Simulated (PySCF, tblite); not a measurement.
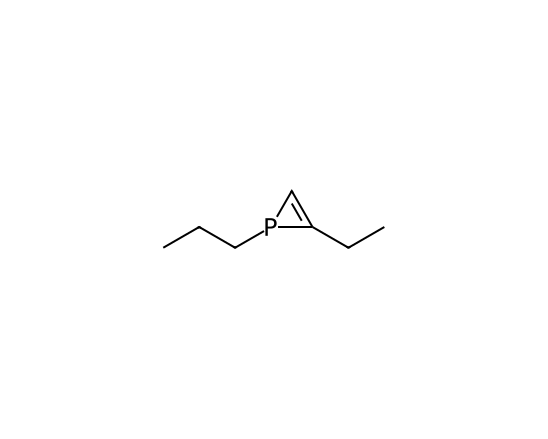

Write the SMILES.

CCCP1C=C1CC

Give the formula, hydrogens included.

C7H13P.

An optimisation with GFN2-xTB gave a structure of which point group?

C1. Other conformers may differ.

The parts below concern this one geometry. Atoms keep their numbers from picture to picture. The geometry was computed by an optimisation with GFN2-xTB. A GFN2-xTB frequency run at this geometry shows a minimum.

**Geometry**

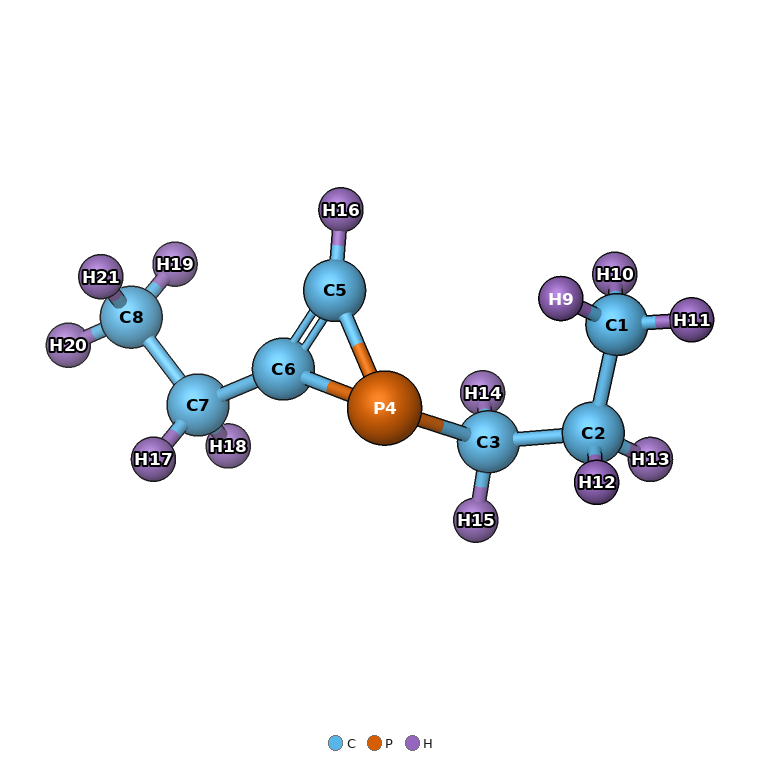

Atoms carry their numbers in the input. A GFN2-xTB frequency run at this geometry shows a minimum.

Give the bond lengths. Leave out bonds to hydrogen.

```csv
bond,length (Å),order
C1–C2,1.522,single
C2–C3,1.526,single
C3–P4,1.889,single
P4–C5,1.836,single
P4–C6,1.840,single
C5–C6,1.310,double
C6–C7,1.472,single
C7–C8,1.527,single
```

**Ring current**

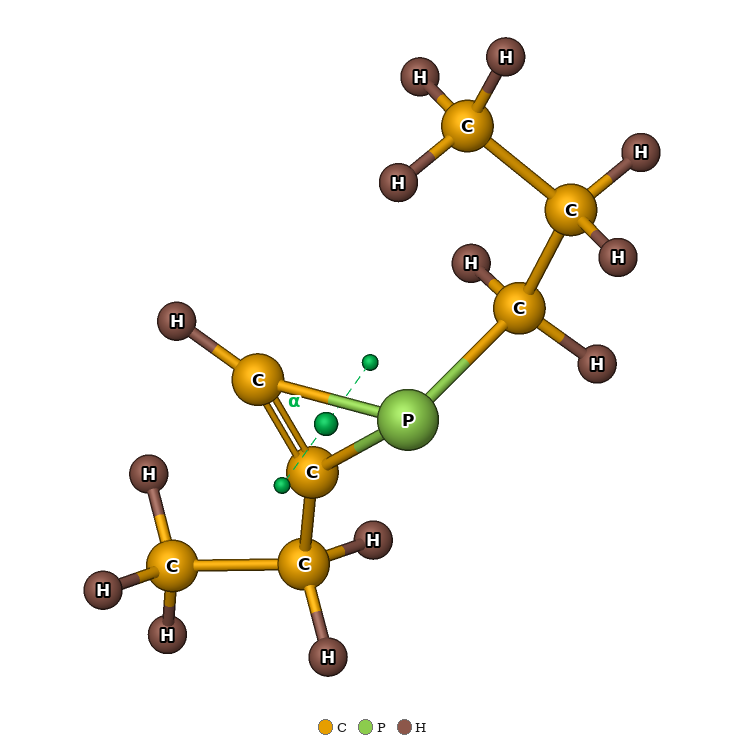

The small points mark where nucleus-independent chemical shifts (NICS) were computed: at the centre of each lettered ring and 1 Å above and below it. A GFN2-xTB frequency run at this geometry shows a minimum. Method: GIAO PBE0/pcSseg-1 NMR shielding, non-relativistic, gas phase (PySCF 2.14.0).

Give NICS(0), NICS(1) and the out-of-plane component NICS(1)zz for each ring (means of the two sides).

```json
{"ring": "α", "members": "C2P", "NICS(0)": "−25.4", "NICS(1)": "−7.5", "NICS(1)zz": "−15.9"}
```

Values in ppm.

**Electronic properties**

A GFN2-xTB frequency run at this geometry shows a minimum. Properties computed with PBE0/pcSseg-1, gas phase (PySCF 2.14.0).

What is the HOMO energy (Kohn–Sham orbital)?

−6.28 eV.

Give the dipole moment at this level.

1.83 D.

Estimate the HOMO–LUMO gap.

6.35 eV.

**NMR shielding**

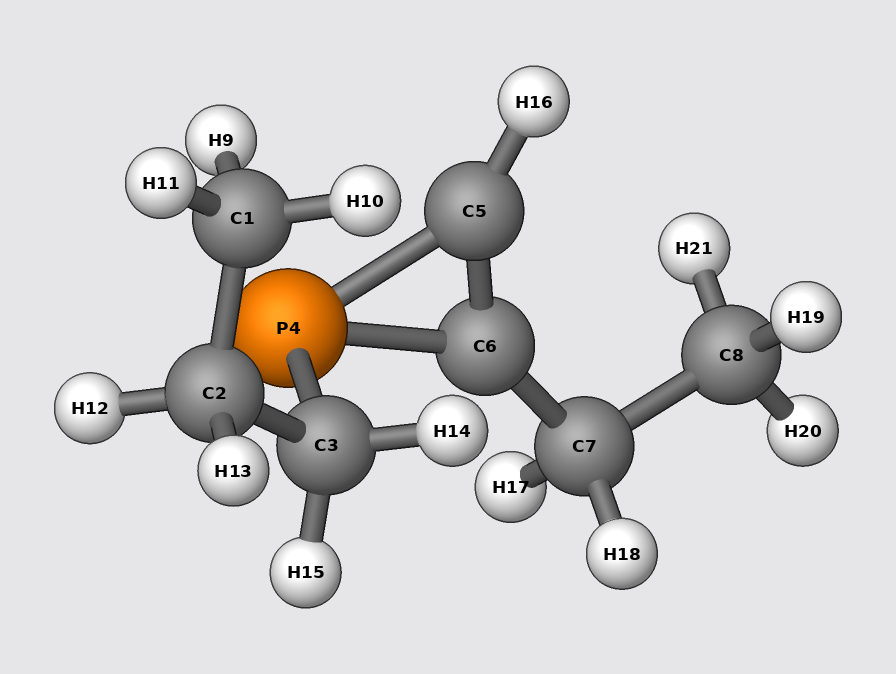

A GFN2-xTB frequency run at this geometry shows a minimum. Properties computed with GIAO PBE0/pcSseg-1 NMR shielding, non-relativistic, gas phase (PySCF 2.14.0). Principal shieldings σ11 ≤ σ22 ≤ σ33, span Ω = σ33 − σ11, skew κ = 3(σiso − σ22)/Ω.

Give the shielding tensors of the C atoms.

```csv
atom,σ11,σ22,σ33,σiso,Ω,κ
C1,159.0,168.8,183.3,170.4,24.3,0.19
C2,156.4,163.2,169.9,163.2,13.5,−0.01
C3,106.4,142.0,167.2,138.5,60.8,−0.17
C5,−81.6,82.5,181.6,60.8,263.2,−0.25
C6,−105.6,49.9,161.6,35.3,267.3,−0.16
C7,145.8,157.5,172.2,158.5,26.4,0.11
C8,161.1,167.9,187.0,172.0,25.9,0.47
```

Shieldings and span in ppm.

**Charges**

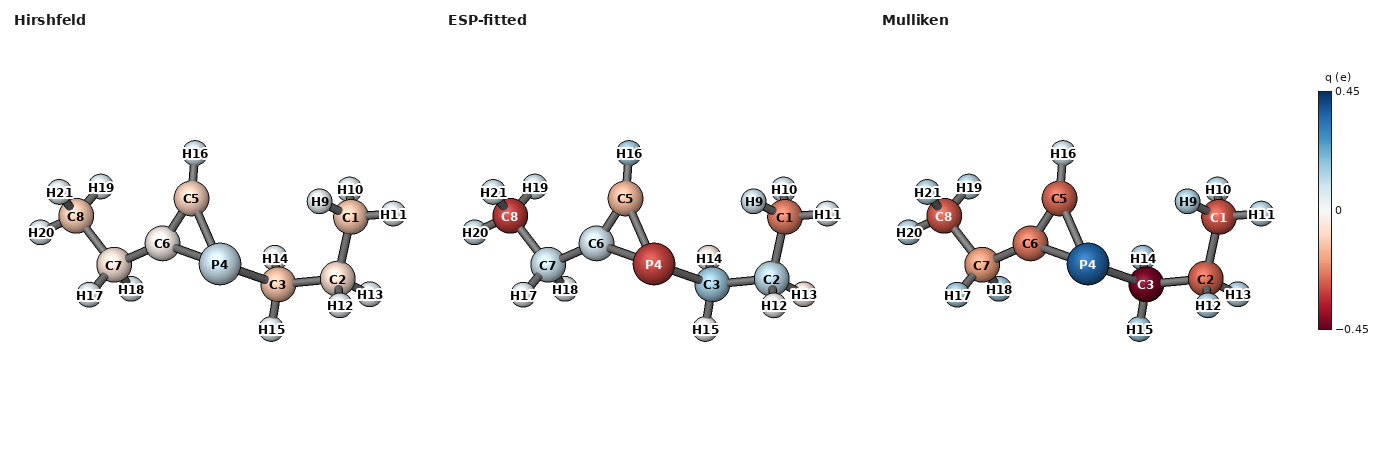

Atomic charges of one calculation by 3 schemes, on one colour scale. A GFN2-xTB frequency run at this geometry shows a minimum. Method: PBE0/pcSseg-1 (PySCF 2.14.0).

Which scheme gives the most polar picture (largest mean size of the charges)?

The Mulliken charges are the largest in size here, and the Hirshfeld charges the smallest.

On which atom do the schemes disagree most?

On P4 (from −0.30 to 0.35 e).

List the charges (e), one line for each set of equivalent atoms.

| atom | Hirshfeld | ESP-fitted | Mulliken |
| --- | --- | --- | --- |
| C1 | −0.12 | −0.23 | −0.28 |
| C2 | −0.07 | 0.12 | −0.26 |
| C3 | −0.13 | 0.16 | −0.43 |
| P4 | 0.10 | −0.30 | 0.35 |
| C5 | −0.10 | −0.14 | −0.26 |
| C6 | −0.02 | 0.08 | −0.24 |
| C7 | −0.06 | 0.10 | −0.18 |
| C8 | −0.11 | −0.31 | −0.28 |
| H9 | 0.03 | 0.08 | 0.12 |
| H10 | 0.04 | 0.06 | 0.11 |
| H11 | 0.04 | 0.05 | 0.12 |
| H12 | 0.03 | 0.00 | 0.12 |
| H13 | 0.04 | −0.05 | 0.12 |
| H14 | 0.03 | −0.04 | 0.14 |
| H15 | 0.03 | −0.01 | 0.14 |
| H16 | 0.06 | 0.14 | 0.08 |
| H17 | 0.05 | 0.04 | 0.14 |
| H18 | 0.05 | 0.03 | 0.14 |
| H19 | 0.04 | 0.07 | 0.12 |
| H20 | 0.04 | 0.09 | 0.12 |
| H21 | 0.04 | 0.08 | 0.12 |

Mulliken values depend strongly on the basis set and can even reverse the polarity of a bond. The geometry is semi-empirical. Around P such bond lengths and angles can be off by a tenth of an ångström or more and by several degrees, and values that hang on the shape move with them.

Run time: one of the runs behind this, the PBE0/pcSseg-1 NMR shielding run (21 atoms in its input), took 47 s (wall time) on one thread (processor not recorded).
